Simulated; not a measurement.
# Where Y sits on Pt(100)

Y atoms on one face of a Pt(100) slab of four planes, one for every four atoms of the outermost plane. The atoms were relaxed with PBE. Deeper planes are drawn paler.

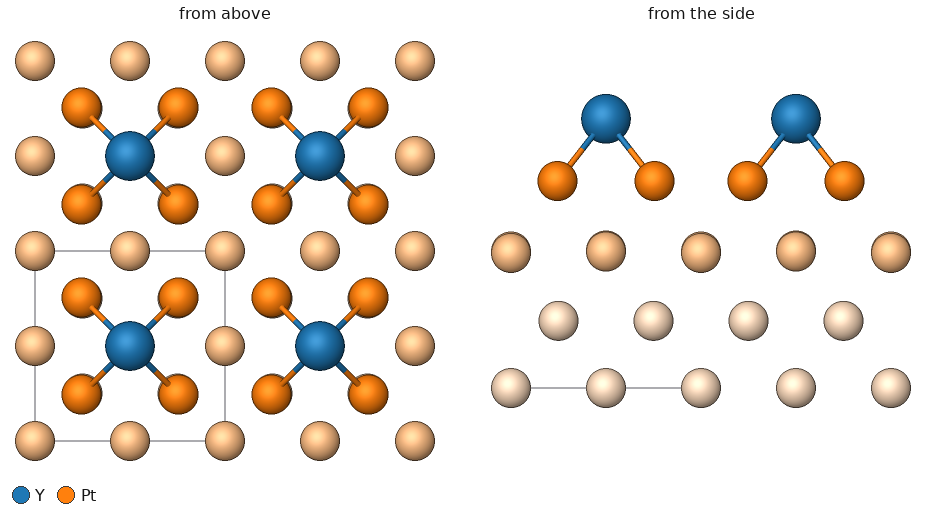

Each Y sits in a hollow between four atoms, 1.82 Å above the outermost plane of Pt, with Y–Pt distances of 2.70 Å. Whether another site would be lower in energy isn't told by this run.

The run (relaxation of atoms and DOS, PBE, YPt16, 17 atoms, k-mesh 6×6×1, cutoff 420 eV) took 7.4 min on 4 threads of Arm Neoverse V1, shared host.
